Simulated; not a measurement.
# ReOs: one candidate of a structure search

Where does this trial cell of ReOs go when cell and atoms are let free?

Computed with an electronic-structure code (DFT PBE, scalar-relativistic, plane waves, PAW, unless a step's input says otherwise).

2 further runs of the same task are left out: 1 that didn't finish, 1 set aside as unsound or not needed.

## (1) Starting point

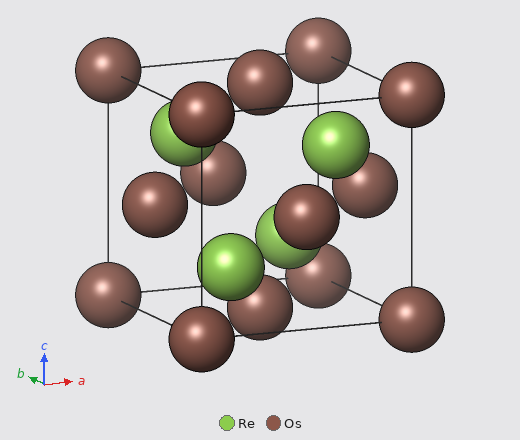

Start, viewed slightly off an axis; rhenium green, osmium brown. Atoms on the faces are drawn again on the opposite ones. The cell drawn here is the conventional one.

Coordinates:

```
CELL_PARAMETERS angstrom
0.00000 2.71342 2.71342
2.71342 0.00000 2.71342
2.71342 2.71342 0.00000
ATOMIC_POSITIONS crystal
Re 0.75000 0.75000 0.75000
Os 0.00000 0.00000 0.00000
```

The cell is invented: species swapped into a database cell of AlSb (F-43m, No. 216), with Re on the Al sites and Os on the Sb sites. Lengths come from tabulated atomic sizes and are only a guess.

## (2) Probe: one point on a coarse mesh

Input file input.yaml:

```yaml
crystal:
  lattice:
    - [0.0, 2.7134234, 2.7134234]
    - [2.7134234, 0.0, 2.7134234]
    - [2.7134234, 2.7134234, 0.0]
  atoms:
    - { symbol: Re, position: [0.75, 0.75, 0.75] }
    - { symbol: Os, position: [0.0, 0.0, 0.0] }
basis:
  ecutwfc: 420
kpoints:
  mp_grid: { grid: [6, 6, 6] }
hamiltonian:
  xc: pbe
scf:
  occupations: { method: gaussian, width: 0.1 }
  lower_state_search: "off"
output:
  forces: true
  stress: true
  eigenvalues: true
```

Started as:

```
$ dft run input.yaml --threads 1 --pin off --max-ram 2560MiB --backend cpu --events-out ev --progress --plain --runs-dir out
```

Standard output, shortened:

```text
[...]
SCF converged after 7 iterations
Free energy (F): -22249.643602 eV
[...]
E sigma→0 (E₀):  -22249.639518 eV
Entropy (-TS):   -0.008167 eV (-4.084 meV/atom)
Fermi energy:    16.701074 eV
[...]
--- Forces (eV/Å), atoms counted from 1 ---
  atom   1  Re    -0.00000000     0.00000000    -0.00000000
  atom   2  Os     0.00000000    -0.00000000     0.00000000
[...]
--- Stress (GPa, compression-positive) ---
       22.548998      -0.000000       0.000000
       -0.000000      22.548998      -0.000000
        0.000000      -0.000000      22.548998
  P = ⅓ Tr σ = 22.5490 GPa (225.490 kbar)
--- Band table (eV; the first three rows and the last of 16) ---
  k-point 0: bands = ["-69.1800", "-63.0418", "-28.8133", "-28.8133", "-28.8133", "-24.9702", "-24.9702", "-24.9702", "8.8685", "12.4582", "12.4582", "13.3855", "13.3855", "13.3855", "16.6626", "16.6626", "16.6626", "20.4151", "20.4151", "27.8611"]
[...]
```

Wall time 1.7 s (1 thread of AMD EPYC 7R13 (Zen 3), shared host); peak memory 0.33 GiB.

The probe gives pressure 22.5 GPa, largest force 0.00 eV/Å, gap on this mesh none (metal). A guess like this is first relaxed loosely on the coarse mesh.

## (3) Coarse relaxation

input.yaml: that of step 2 with these lines changed.

```diff
@@ -21 +21,6 @@
   eigenvalues: true
+relax:
+  adjacent_minimum: "off"
+  f_tol: 0.04
+  max_steps: 70
+  cell: { stress_tol: 0.4 }
```

Started as:

```
$ dft run input.yaml --threads 1 --pin off --max-ram 2560MiB --backend cpu --events-out ev --progress --plain --runs-dir out
```

Standard output:

```text
Warning: RAYON_NUM_THREADS=1 ignored (pool sized by the plan → 1); use --threads N
Engine: dft, x86_64-unknown-linux-gnu
Pseudopotentials: kind: paw
Pseudopotential: Re, paw, valence charge 15, recommended cutoff 420 eV (normal), Re.paw
Pseudopotential: Os, paw, valence charge 16, recommended cutoff 420 eV (normal), Os.paw
Functional definition: PBE
  parameter kappa = 0.804
  parameter beta = 0.06672455060314922
  exchange = pbe_x(kappa = kappa, mu = beta*pi^2/3)
  correlation = pbe_c(beta = beta)
Crystal: 2 atoms, lattice volume = 39.956 Å³
Basis set: ecut = 420 eV, 749 PW (Γ), exchange–correlation on 54×54×54 points (8 copies of the dense FFT grid, shifted against one another)
Bands: 20, of which v1, the nominal top of the filled ones, is band 16 counted from 1 (15 counted from 0)
Symmetry: 24 space group operations
Space group: F-43m (ITA 216), of the structure as read, at distance tolerance 3.4e-5 Å
k-points: 16 of 216 (time reversal used)
Non-local potential: Re, projectors of the file, l = 0: 3, l = 1: 2, l = 2: 2, l = 3: 1
Non-local potential: Os, projectors of the file, l = 0: 3, l = 1: 2, l = 2: 2, l = 3: 1
PAW form: soft (Blöchl's): semilocal exchange-correlation on the pseudo side does not see the compensation charge
PAW one-centre angular grid: Re, 590 points (default); XC on 64 Gauss nodes
PAW one-centre angular grid: Os, 590 points (default); XC on 64 Gauss nodes
Initial density: superposition of atomic densities (neutral atoms: chi_scale 0, normalization atom), corrected by the library's trained network
Initial wavefunctions: pseudopotential atomic-orbital guess
Functional: x = pbe(κ = 0.804, μ = 0.2195149727645171), c = pbe(β = 0.06672455060314922)
SCF iter   1: F=—  HF=-22249.658183 eV  |F-HF|=—  |Δ(HF+E_count)|=         —  Δρ=1.24e-2  dr2=1.03e-1  ethr=1.77e-3  ⟨swp⟩=5.0  Hψ=1351  notcnv=0
preconditioner: auto → Kerker (q_TF=auto, 2.615 Å⁻¹)  [metal: Δε(μ)=0.060 eV  Ē_g=6.240 eV  σ=0.100 eV  W_gap=0.33  n_scr=14 (ndim 8)  ℏωp=22.8 eV  f_vac=0.000  D(μ)=1.82/eV (n_scr^D=14)]
SCF iter   2: F=—  HF=-22249.647934 eV  |F-HF|=—  |Δ(HF+E_count)|=   1.02e-2  Δρ=6.82e-3  dr2=3.13e-2  ethr=3.31e-4  ⟨swp⟩=1.0  Hψ=448  notcnv=0
SCF iter   3: F=—  HF=-22249.643586 eV  |F-HF|=—  |Δ(HF+E_count)|=   4.35e-3  Δρ=1.00e-3  dr2=4.91e-4  ethr=1.01e-4  ⟨swp⟩=2.6  Hψ=439  notcnv=0
SCF iter   4: F=—  HF=-22249.643598 eV  |F-HF|=—  |Δ(HF+E_count)|=   1.27e-5  Δρ=2.69e-4  dr2=4.94e-5  ethr=1.58e-6  ⟨swp⟩=2.2  Hψ=411  notcnv=0
SCF iter   5: F=—  HF=-22249.643600 eV  |F-HF|=—  |Δ(HF+E_count)|=   1.43e-6  Δρ=9.46e-5  dr2=4.50e-6  ethr=1.59e-7  ⟨swp⟩=1.2  Hψ=341  notcnv=0
SCF iter   6: F=—  HF=-22249.643602 eV  |F-HF|=—  |Δ(HF+E_count)|=   1.70e-6  Δρ=2.36e-5  dr2=2.31e-7  ethr=1.45e-8  ⟨swp⟩=2.1  Hψ=415  notcnv=0
SCF iter   7: F=-22249.643602 eV  HF=-22249.643602 eV  |F-HF|=2.57e-9  |Δ(HF+E_count)|=   1.31e-7  Δρ=3.58e-6  dr2=4.25e-9  ethr=3.23e-10  ⟨swp⟩=5.2  Hψ=1148  notcnv=0
SCF 1 converged in 7 iterations: F = -22249.643602 eV  dr2 = 4.25e-9
relax step   1: F+E_penalty+E_count = -22249.64360164 eV  Δ(F+E_penalty+E_count) = +0.000e0 eV  max|allowed force component| = 2.128e-16 eV/Å  Δτ_max = 0.0000 Å  P = +22.549 GPa  Ω = 39.956 Å³  (7 SCF iters, dr2 threshold 1.00e-7 eV, accepted)
Crystal: 2 atoms, lattice volume = 46.089 Å³
Basis set: ecut = 420 eV, 893 PW (Γ), exchange–correlation on 54×54×54 points (8 copies of the dense FFT grid, shifted against one another)
Initial density: handed on by an earlier stage of this run
Initial wavefunctions: those handed on with the density
iter 1 solved again at ethr=2.92e-4 eV; its pass at ethr=3.10e-3 eV (dr2=9.04e-2 eV) is discarded
SCF iter   1: F=—  HF=-22249.853564 eV  |F-HF|=—  |Δ(HF+E_count)|=         —  Δρ=1.12e-2  dr2=8.95e-2  ethr=2.92e-4  ⟨swp⟩=1.0  Hψ=1670  notcnv=0
preconditioner: auto → none  [insulator: Δε(μ)=0.152 eV  Ē_g=5.362 eV  σ=0.100 eV  W_gap=0.71  n_scr=14 (ndim 8)  ℏωp=21.2 eV  f_vac=0.004  D(μ)=1.24/eV (n_scr^D=14)  ε∞_Penn≈16.6]
SCF iter   2: F=—  HF=-22249.836293 eV  |F-HF|=—  |Δ(HF+E_count)|=   1.73e-2  Δρ=4.86e-3  dr2=1.19e-2  ethr=2.89e-4  ⟨swp⟩=2.4  Hψ=458  notcnv=0
SCF iter   3: F=—  HF=-22249.835073 eV  |F-HF|=—  |Δ(HF+E_count)|=   1.22e-3  Δρ=9.49e-4  dr2=2.94e-4  ethr=3.85e-5  ⟨swp⟩=1.6  Hψ=371  notcnv=0
SCF iter   4: F=—  HF=-22249.835115 eV  |F-HF|=—  |Δ(HF+E_count)|=   4.15e-5  Δρ=1.77e-4  dr2=5.44e-6  ethr=9.49e-7  ⟨swp⟩=2.2  Hψ=434  notcnv=0
SCF iter   5: F=—  HF=-22249.835137 eV  |F-HF|=—  |Δ(HF+E_count)|=   2.25e-5  Δρ=1.39e-5  dr2=1.13e-7  ethr=1.75e-8  ⟨swp⟩=2.0  Hψ=440  notcnv=0
SCF iter   6: F=-22249.835137 eV  HF=-22249.835137 eV  |F-HF|=8.04e-10  |Δ(HF+E_count)|=   1.77e-8  Δρ=1.83e-6  dr2=6.25e-10  ethr=3.63e-10  ⟨swp⟩=2.0  Hψ=1081  notcnv=0
SCF 2 converged in 6 iterations: F = -22249.835137 eV  dr2 = 6.25e-10
relax step   2: F+E_penalty+E_count = -22249.83513702 eV  Δ(F+E_penalty+E_count) = -1.915e-1 eV  max|allowed force component| = 2.845e-16 eV/Å  Δτ_max = 0.0000 Å  P = -8.523 GPa  Ω = 46.089 Å³  energy of the carried Pulay correction = -3.180e-3 eV  (6 SCF iters, dr2 threshold 2.00e-7 eV, accepted)
Crystal: 2 atoms, lattice volume = 44.227 Å³
Basis set: ecut = 420 eV, 869 PW (Γ), exchange–correlation on 54×54×54 points (8 copies of the dense FFT grid, shifted against one another)
iter 1 solved again at ethr=1.54e-5 eV; its pass at ethr=3.10e-3 eV (dr2=4.77e-3 eV) is discarded
SCF iter   1: F=—  HF=-22249.896395 eV  |F-HF|=—  |Δ(HF+E_count)|=         —  Δρ=3.00e-3  dr2=5.41e-3  ethr=1.54e-5  ⟨swp⟩=1.0  Hψ=1629  notcnv=0
preconditioner: auto → none  [insulator: Δε(μ)=0.109 eV  Ē_g=5.597 eV  σ=0.100 eV  W_gap=0.56  n_scr=14 (ndim 8)  ℏωp=21.6 eV  f_vac=0.000  D(μ)=1.51/eV (n_scr^D=14)  ε∞_Penn≈15.9]
SCF iter   2: F=—  HF=-22249.895392 eV  |F-HF|=—  |Δ(HF+E_count)|=   1.00e-3  Δρ=1.35e-3  dr2=7.57e-4  ethr=1.54e-5  ⟨swp⟩=2.1  Hψ=426  notcnv=0
SCF iter   3: F=—  HF=-22249.895315 eV  |F-HF|=—  |Δ(HF+E_count)|=   7.77e-5  Δρ=2.45e-4  dr2=1.72e-5  ethr=2.44e-6  ⟨swp⟩=1.4  Hψ=367  notcnv=0
SCF iter   4: F=—  HF=-22249.895319 eV  |F-HF|=—  |Δ(HF+E_count)|=   4.42e-6  Δρ=4.57e-5  dr2=3.42e-7  ethr=5.54e-8  ⟨swp⟩=2.2  Hψ=443  notcnv=0
iter 5 did not close the SCF: its close was put off for the readings that it lacked (scf_convergence_deferred on its scf_iter line)
SCF iter   5: F=-22249.895319 eV  HF=-22249.895319 eV  |F-HF|=5.32e-9  |Δ(HF+E_count)|=   1.74e-7  Δρ=3.81e-6  dr2=8.12e-9  ethr=1.10e-9  ⟨swp⟩=2.0  Hψ=441  notcnv=0
SCF iter   6: F=-22249.895319 eV  HF=-22249.895319 eV  |F-HF|=8.00e-11  |Δ(HF+E_count)|=   1.11e-9  Δρ=5.66e-7  dr2=3.99e-11  ethr=2.62e-11  ⟨swp⟩=2.0  Hψ=947  notcnv=0
SCF 3 converged in 6 iterations: F = -22249.895319 eV  dr2 = 3.99e-11
relax step   3: F+E_penalty+E_count = -22249.89531928 eV  Δ(F+E_penalty+E_count) = -6.018e-2 eV  max|allowed force component| = 3.146e-16 eV/Å  Δτ_max = 0.0000 Å  P = -1.410 GPa  Ω = 44.227 Å³  energy of the carried Pulay correction = -2.263e-3 eV  (6 SCF iters, dr2 threshold 2.00e-7 eV, accepted)
Crystal: 2 atoms, lattice volume = 43.914 Å³
iter 1 solved again at ethr=6.46e-7 eV; its pass at ethr=3.10e-3 eV (dr2=2.00e-4 eV) is discarded
SCF iter   1: F=—  HF=-22249.896947 eV  |F-HF|=—  |Δ(HF+E_count)|=         —  Δρ=5.33e-4  dr2=1.75e-4  ethr=6.46e-7  ⟨swp⟩=2.0  Hψ=1607  notcnv=0
preconditioner: auto → none  [insulator: Δε(μ)=0.114 eV  Ē_g=5.644 eV  σ=0.100 eV  W_gap=0.58  n_scr=14 (ndim 8)  ℏωp=21.7 eV  f_vac=0.000  D(μ)=1.47/eV (n_scr^D=14)  ε∞_Penn≈15.8]
SCF iter   2: F=—  HF=-22249.896913 eV  |F-HF|=—  |Δ(HF+E_count)|=   3.39e-5  Δρ=2.34e-4  dr2=2.33e-5  ethr=5.64e-7  ⟨swp⟩=2.1  Hψ=420  notcnv=0
SCF iter   3: F=—  HF=-22249.896910 eV  |F-HF|=—  |Δ(HF+E_count)|=   2.56e-6  Δρ=4.56e-5  dr2=5.95e-7  ethr=7.53e-8  ⟨swp⟩=1.6  Hψ=370  notcnv=0
iter 4 did not close the SCF: its close was put off for the readings that it lacked (scf_convergence_deferred on its scf_iter line)
SCF iter   4: F=-22249.896910 eV  HF=-22249.896910 eV  |F-HF|=4.49e-9  |Δ(HF+E_count)|=   3.35e-8  Δρ=7.87e-6  dr2=1.00e-8  ethr=1.92e-9  ⟨swp⟩=2.2  Hψ=440  notcnv=0
iter 5 did not close the SCF: its close was put off for the readings that it lacked (scf_convergence_deferred on its scf_iter line)
SCF iter   5: F=-22249.896910 eV  HF=-22249.896910 eV  |F-HF|=2.55e-11  |Δ(HF+E_count)|=   6.15e-9  Δρ=7.02e-7  dr2=8.78e-11  ethr=3.23e-11  ⟨swp⟩=2.1  Hψ=449  notcnv=0
SCF iter   6: F=-22249.896910 eV  HF=-22249.896910 eV  |F-HF|=0.00e0  |Δ(HF+E_count)|=  4.73e-11  Δρ=8.61e-8  dr2=1.69e-12  ethr=1.00e-12  ⟨swp⟩=1.0  Hψ=949  notcnv=0
SCF 4 converged in 6 iterations: F = -22249.896910 eV  dr2 = 1.69e-12
relax step   4: F+E_penalty+E_count = -22249.89691044 eV  Δ(F+E_penalty+E_count) = -1.591e-3 eV  max|allowed force component| = 2.961e-16 eV/Å  Δτ_max = 0.0000 Å  P = -0.048 GPa  Ω = 43.914 Å³  energy of the carried Pulay correction = -2.105e-3 eV  (6 SCF iters, dr2 threshold 2.00e-7 eV, accepted)
Initial wavefunctions: pseudopotential atomic-orbital guess (no wavefunctions were taken with the density)
iter 1 solved again at ethr=1.64e-7 eV; its pass at ethr=3.10e-3 eV (dr2=5.08e-5 eV) is discarded
SCF iter   1: F=—  HF=-22249.898267 eV  |F-HF|=—  |Δ(HF+E_count)|=         —  Δρ=5.02e-4  dr2=5.25e-6  ethr=1.64e-7  ⟨swp⟩=3.0  Hψ=2133  notcnv=0
preconditioner: auto → none  [insulator: Δε(μ)=0.115 eV  Ē_g=5.644 eV  σ=0.100 eV  W_gap=0.58  n_scr=14 (ndim 8)  ℏωp=21.7 eV  f_vac=0.000  D(μ)=1.46/eV (n_scr^D=14)  ε∞_Penn≈15.8]
SCF iter   2: F=—  HF=-22249.898718 eV  |F-HF|=—  |Δ(HF+E_count)|=   4.51e-4  Δρ=2.48e-4  dr2=1.14e-6  ethr=1.69e-8  ⟨swp⟩=1.7  Hψ=474  notcnv=0
SCF iter   3: F=—  HF=-22249.898864 eV  |F-HF|=—  |Δ(HF+E_count)|=   1.46e-4  Δρ=1.30e-5  dr2=5.61e-9  ethr=3.67e-9  ⟨swp⟩=3.0  Hψ=586  notcnv=0
iter 4 did not close the SCF: its close was put off for the readings that it lacked (scf_convergence_deferred on its scf_iter line)
SCF iter   4: F=-22249.898864 eV  HF=-22249.898864 eV  |F-HF|=2.62e-9  |Δ(HF+E_count)|=   4.06e-7  Δρ=1.34e-6  dr2=1.58e-10  ethr=1.81e-11  ⟨swp⟩=2.4  Hψ=423  notcnv=0
iter 5 did not close the SCF: its close was put off for the readings that it lacked (scf_convergence_deferred on its scf_iter line)
SCF iter   5: F=-22249.898864 eV  HF=-22249.898864 eV  |F-HF|=2.18e-11  |Δ(HF+E_count)|=   2.69e-9  Δρ=1.57e-7  dr2=1.25e-11  ethr=1.00e-12  ⟨swp⟩=2.2  Hψ=564  notcnv=0
SCF iter   6: F=-22249.898864 eV  HF=-22249.898864 eV  |F-HF|=1.09e-11  |Δ(HF+E_count)|=  7.28e-12  Δρ=2.18e-8  dr2=6.98e-14  ethr=1.00e-12  ⟨swp⟩=2.0  Hψ=832  notcnv=0
SCF 5 converged in 6 iterations: F = -22249.898864 eV  dr2 = 6.98e-14
relax step   5: F+E_penalty+E_count = -22249.89886431 eV  Δ(F+E_penalty+E_count) = -1.954e-3 eV  max|allowed force component| = 2.637e-16 eV/Å  Δτ_max = 0.0000 Å  P = -0.047 GPa  Ω = 43.914 Å³  stress off target by 4.75e-2 GPa  SCF on the basis re-selected at this cell (its energy is not comparable with the rows above)  (6 SCF iters)
basis re-selected at this cell: Δ(F+E_penalty+E_count) = -1.954e-3 eV, ΔP = +0.000 GPa vs the last step (what re-selecting the basis moved, of the pressure what is left beyond the Pulay correction that the steps carried, after the strain that the cell walked since its last selection, with what the two solves' SCF thresholds leave and, on support functions, any second-order correction that the steps lacked; it is no measure of the basis error at this ecutwfc). This SCF's stress stands 4.75e-2 GPa from its target on what of the cell is left free (relax.cell.stress_tol is 4.00e-1 GPa) and its largest allowed force component is 2.64e-16 eV/Å (relax.f_tol is 4.00e-2 eV/Å): within both
SCF converged after 6 iterations
Free energy (F): -22249.898864 eV
Harris-Foulkes:  -22249.898864 eV  (|F-HF|=1.09e-11)
Internal energy: -22249.891554 eV  (E = F + TS)
E sigma→0 (E₀):  -22249.895209 eV
Entropy (-TS):   -0.007311 eV (-3.655 meV/atom)
Fermi energy:    14.743382 eV
--- Per-component energies (eV) ---
  E_band       = -442.207326
  E_kinetic    = 1097.568076
  E_local      = -2807.443401  (includes V_loc(G=0)·N_el)
  E_nonlocal   = 51.904998
  E_hartree    = 1076.245844
  E_xc         = -666.114481
  E_vxc        = -581.966623  (∫ρ·V_xc dr)
  E_paw        = -17672.078264  (= ΣΔE_a)
  E_vpaw       = -354.761902  (= ΣTr[D̂ρ^β])
  E_aug_tail   = -0.000153  (compensation charges beyond the density's cutoff)
  E_ewald      = -3329.974173
  E_smearing   = -0.007311  (= −TS)
  E_closure    = 0.000000  (closes the sum)
  Σ components = -22249.898864   (vs F -22249.898864, Δ=0.00e0)
--- Forces (eV/Å), atoms counted from 1 ---
  atom   1  Re     0.00000000     0.00000000     0.00000000
  atom   2  Os    -0.00000000    -0.00000000    -0.00000000
  max |Σ_I F_I| component: 2.50e-16 eV/Å
--- Stress (GPa, compression-positive) ---
       -0.047473       0.000000       0.000000
        0.000000      -0.047473      -0.000000
        0.000000      -0.000000      -0.047473
  P = ⅓ Tr σ = -0.0475 GPa (-0.475 kbar)
--- Band table (eV; the first three rows and the last of 16) ---
  k-point 0: bands = ["-71.1128", "-65.0825", "-30.6516", "-30.6516", "-30.6516", "-26.9690", "-26.9690", "-26.9690", "7.4121", "11.0034", "11.0034", "11.6843", "11.6843", "11.6843", "14.6825", "14.6825", "14.6825", "17.9431", "17.9431", "25.4760"]
  k-point 1: bands = ["-71.1123", "-65.0835", "-30.6574", "-30.6574", "-30.6503", "-26.9727", "-26.9617", "-26.9617", "7.9071", "10.8331", "10.8331", "11.6150", "12.0171", "12.0171", "14.1150", "14.6562", "14.6562", "17.8740", "17.8740", "24.1560"]
  k-point 2: bands = ["-71.1111", "-65.0854", "-30.6689", "-30.6689", "-30.6480", "-26.9796", "-26.9470", "-26.9470", "9.1078", "10.9099", "10.9099", "11.4476", "11.9808", "11.9808", "13.3359", "15.0792", "15.0792", "17.5640", "17.5640", "20.1550"]
  k-point 15: bands = ["-71.1098", "-65.0876", "-30.7052", "-30.7025", "-30.6004", "-27.0342", "-26.9096", "-26.9055", "10.2240", "10.2255", "11.3955", "11.5210", "12.5546", "12.9225", "13.2456", "13.9520", "17.7050", "17.7777", "18.1978", "18.3110"]
--- Relaxed structure (4 steps of the walk, 4 accepted, 1 SCFs on fresh bases) ---
  F+E_penalty+E_count = -22249.89886431 eV   max|allowed force component| = 2.637e-16 eV/Å   (the final SCF, on the basis selected at the relaxed cell)
  cell:  # Å, volume = 43.9144 Å³
    - [7.135661072153895e-33, 2.800220802287041, 2.800220802287041]
    - [2.800220802287041, 1.490503437158876e-32, 2.800220802287041]
    - [2.800220802287041, 2.800220802287041, 6.905300212145763e-33]
  atoms:
    - { symbol: Re, position: [0.75, 0.75, 0.75] }
    - { symbol: Os, position: [-1.419557260682012e-33, 3.3123002749246965e-34, 1.7507872881744814e-33] }
```

Wall time 8.5 s (1 thread of AMD EPYC 7R13 (Zen 3), shared host); peak memory 0.35 GiB.

Relaxation path:

| step | energy from step 1 (eV/cell) | largest force component (eV/Å) | pressure (GPa) | volume (Å³) |
| --- | --- | --- | --- | --- |
| 1 | 0.0000 | 0.0000 | 22.55 | 39.96 |
| 2 | -0.1915 | 0.0000 | -8.52 | 46.09 |
| 3 | -0.2517 | 0.0000 | -1.41 | 44.23 |
| 4 | -0.2533 | 0.0000 | -0.05 | 43.91 |
| 5 | -0.2553 | 0.0000 | -0.05 | 43.91 |

Step 1 is the start. Step 5 repeats the geometry before it on a plane-wave basis chosen anew for that cell, so its energy need not be comparable with the rows above.

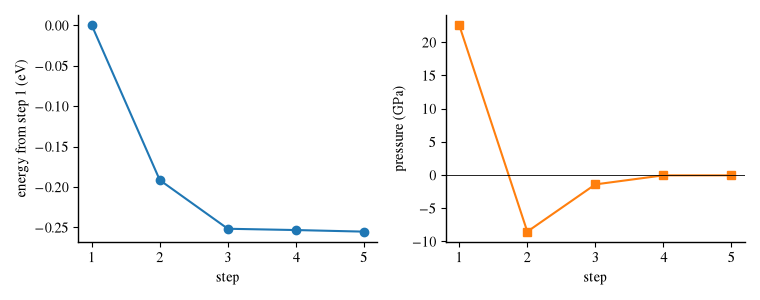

Energy and pressure along the relaxation.

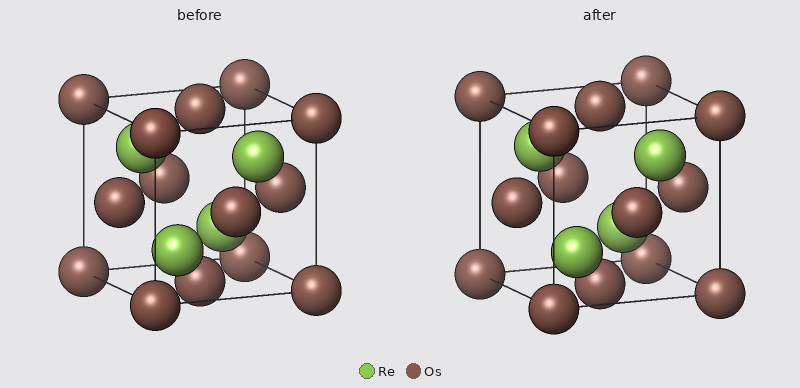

Before and after, at one scale.

Lengths and angles in the start's conventional setting:

|  | before | after | change |
| --- | --- | --- | --- |
| a (Å) | 5.427 | 5.600 | +3.2 % |
| b (Å) | 5.427 | 5.600 | +3.2 % |
| c (Å) | 5.427 | 5.600 | +3.2 % |
| volume (Å³/atom) | 19.98 | 21.96 | +9.9 % |
| shortest distance (Å) | 2.350 | 2.425 | +3.2 % |
| space group (0.01 Å) | F-43m | F-43m | same |

The run keeps the 24 symmetry operations of the start, so it could not have lowered the symmetry.

## (4) Spin check on a coarse mesh

Input file input.yaml:

```yaml
crystal:
  lattice:
    - [0.0, 2.8002208023, 2.8002208023]
    - [2.8002208023, 0.0, 2.8002208023]
    - [2.8002208023, 2.8002208023, 0.0]
  atoms:
    - { symbol: Re, position: [0.25, 0.25, 0.25], spin: 1.0 }
    - { symbol: Os, position: [0.0, 0.0, 0.0], spin: 1.0 }
basis:
  ecutwfc: 420
kpoints:
  mp_grid: { grid: [6, 6, 6] }
hamiltonian:
  xc: pbe
scf:
  occupations: { method: gaussian, width: 0.1 }
  lower_state_search: "off"
output:
  forces: true
  stress: true
  eigenvalues: true
  populations: true
magnetization:
  spin_polarized: true
```

Started as:

```
$ dft run input.yaml --threads 1 --pin off --max-ram 2560MiB --backend cpu --events-out ev --progress --plain --runs-dir out
```

Standard output, shortened:

```text
[...]
SCF converged after 16 iterations
Magnetization: -0.0000 μB (15.5000 up, 15.5000 down)
Absolute magnetization: 0.0000 μB (∫|ρ↑−ρ↓|, with the PAW one-centre terms)
Spin contamination: 0.0000 ħ² per cell (⟨S²⟩ above its minimum at these occupations)
Per-site moments (μB) at R_I (Å): [(5.963155404805504e-8, 1.000338219786445), (-1.3148772618376102e-7, 1.000338219786445)]
Free energy (F): -22249.898864 eV
[...]
E sigma→0 (E₀):  -22249.895209 eV
Entropy (-TS):   -0.007311 eV (-3.655 meV/atom)
Fermi energy:    14.743382 eV
[...]
--- Forces (eV/Å), atoms counted from 1 ---
  atom   1  Re     0.00000000    -0.00000000    -0.00000000
  atom   2  Os    -0.00000000     0.00000000     0.00000000
[...]
--- Stress (GPa, compression-positive) ---
       -0.047477       0.000000       0.000000
        0.000000      -0.047477       0.000000
        0.000000       0.000000      -0.047477
  P = ⅓ Tr σ = -0.0475 GPa (-0.475 kbar)
--- Band table (eV; the first three rows and the last of 32) ---
  k-point 0 ↑: bands = ["-71.1128", "-65.0825", "-30.6516", "-30.6516", "-30.6516", "-26.9690", "-26.9690", "-26.9690", "7.4121", "11.0034", "11.0034", "11.6843", "11.6843", "11.6843", "14.6825", "14.6825", "14.6825", "17.9431", "17.9431", "25.4760", "25.9806"]
[...]
--- Löwdin populations: 2 sites ---
  site symbol       q [e]    m [muB]
     0     Re     14.8973     0.0000
     1     Os     15.8641    -0.0000
  spilling = 0.007699 (of n_electrons = 31.000000)
```

Wall time 4.5 s (1 thread of AMD EPYC 7R13 (Zen 3), shared host); peak memory 0.35 GiB.

Per atom:

```
atom  Löwdin electrons
 Re1             14.90
 Os2             15.86
```

The Löwdin counts miss 0.24 of the 31 electrons, which the atomic orbitals do not span, so they are no charges.

The same cell is solved with trial moments on Os and Re. The largest site moment that stays is 0.00 μB and the cell's total 0.00 μB. The workflow keeps spin only above 0.25 μB on a site, so the next run goes without spin.

(Continued in part 2 of 2.)
